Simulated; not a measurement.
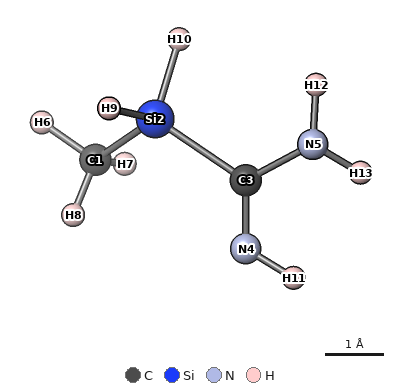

C2H8N2Si (coarse preliminary run), before the relaxation. Style: ball-and-stick. Shown at a tilt.

The start comes from a force field.

All numbers below come from an electronic-structure code, RKS PBE-D4/def2-SVP.

Input
```yaml
crystal:
  periodic: [false, false, false]
  atoms:
    - {symbol: C, position_ang: [-1.598200, 1.280100, 0.143700]}
    - {symbol: Si, position_ang: [0.044100, 0.763900, 0.620500]}
    - {symbol: C, position_ang: [0.477900, -0.936700, -0.147600]}
    - {symbol: N, position_ang: [-0.377500, -1.744100, -0.401900]}
    - {symbol: N, position_ang: [1.821800, -1.244200, -0.390900]}
    - {symbol: H, position_ang: [-1.869500, 2.328800, 0.545000]}
    - {symbol: H, position_ang: [-1.715000, 1.392600, -0.952400]}
    - {symbol: H, position_ang: [-2.373100, 0.648500, 0.487200]}
    - {symbol: H, position_ang: [0.174200, 0.749900, 2.147300]}
    - {symbol: H, position_ang: [1.055200, 1.764400, 0.173000]}
    - {symbol: H, position_ang: [-0.082900, -2.630500, -0.745100]}
    - {symbol: H, position_ang: [2.499000, -0.458200, -0.409900]}
    - {symbol: H, position_ang: [1.964400, -1.949300, -1.054000]}
basis:
  gaussian: {orbitals: def2-SVP}
hamiltonian: {xc: pbe, dispersion: d4}
relax: {f_tol: 0.03, max_steps: 200}
```

Launched with:
```bash
dft run in.yaml --threads 4 --pin off --events-out ev --progress --plain --max-ram 10444MiB
```

Question: What does the optimiser find from here?

Answer: The atom that moves furthest after the best rigid fit is H8 (0.35 Å). Largest moves by element: H 0.35 Å, N 0.22 Å, Si 0.08 Å, C 0.06 Å. Some distances before and after: C1–Si2 1.786 → 1.879 Å, C3–N4 1.203 → 1.295 Å, C1–H8 1.057 → 1.109 Å, C1–H6 1.155 → 1.108 Å. Among the angles between lasting bonds that change: N4–C3–N5 119.9° → 127.6°, Si2–C3–N4 121.3° → 114.0°, Si2–C1–H8 114.5° → 107.2°. Over 7 accepted moves (8 points after the start) the energy falls by 70.6 kJ/mol. The largest force component goes from 6.7 to 0.017 eV/Å. The line search rejected the trial step at point 5 of the run, counted from 0. The run took 13 s on 4 threads of Arm Neoverse V1, on a shared host.

The structure at the end:

```xyz
13

C    -1.6262    1.3124    0.1006
Si    0.1058    0.8118    0.6302
C     0.5069   -0.8933   -0.1527
N    -0.5152   -1.6822   -0.2481
N     1.8172   -1.1747   -0.4671
H    -2.0196    2.1626    0.6918
H    -1.6431    1.5847   -0.9735
H    -2.2798    0.4273    0.2376
H     0.2168    0.6822    2.1267
H     1.1566    1.8098    0.1947
H    -0.2484   -2.6079   -0.6396
H     2.4979   -0.4192   -0.5393
H     2.0514   -2.0483   -0.9462
```

The end point in the same view:

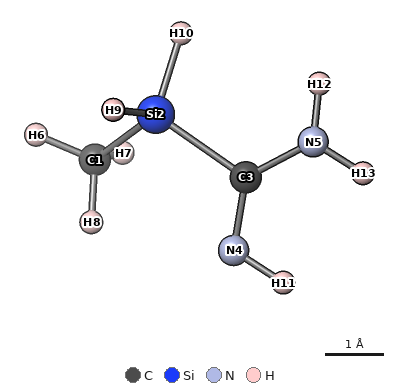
